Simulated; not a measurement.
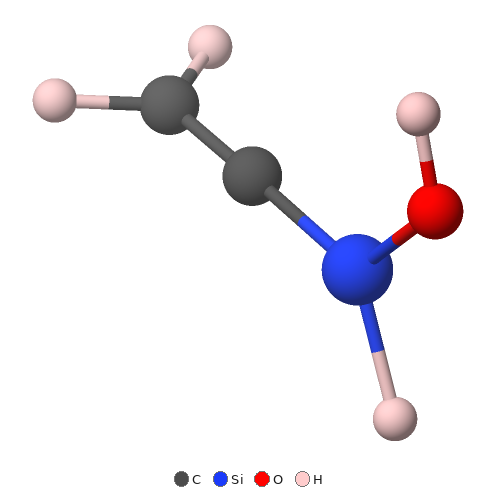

The computed structure is the end point of a PBE0-D4/def2-TZVP optimisation. No frequency run is at hand to confirm it as a minimum. Method: RKS r2SCAN-D4/def2-TZVPP.

### Give the dispersion correction at this level.

−3.4 kJ/mol.

Cost: the r2SCAN-D4/def2-TZVPP run behind this (8 atoms in its input) took 3.9 s (wall time) on 2 threads of Arm Neoverse V2. The host was shared, and the program was a development build.
